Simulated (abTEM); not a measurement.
# Diffracted beams against thickness: Al₂Au along [001]

Al₂Au, cubic, space group Fm3̄m (No. 225), with a = 6.067 Å. A parallel beam of 200 keV electrons enters along [001]; the intensities behind ever thicker crystals come from a multislice simulation (abTEM), averaged over 3 snapshots of vibrating atoms. Each diffracted beam stands for itself alone; its equivalents by symmetry are as strong.

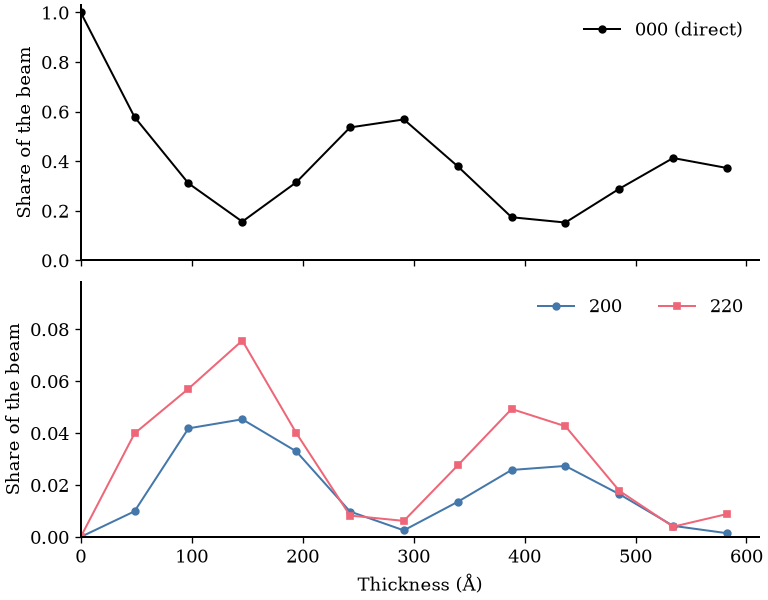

The direct beam falls to 16 % near 146 Å and is back at 57 % near 291 Å. This swing comes from repeated scattering: what leaves the direct beam returns to it further down. The strongest diffracted beam, 220, reaches 7.6 % at 146 Å. Whether Al₂Au takes this structure at room conditions isn't tested here.

Measured cost: 2.5 min on 1 thread of Intel Xeon at 2.80GHz (Skylake/Cascade Lake), shared host (abTEM, diffraction pattern, Al2Au).
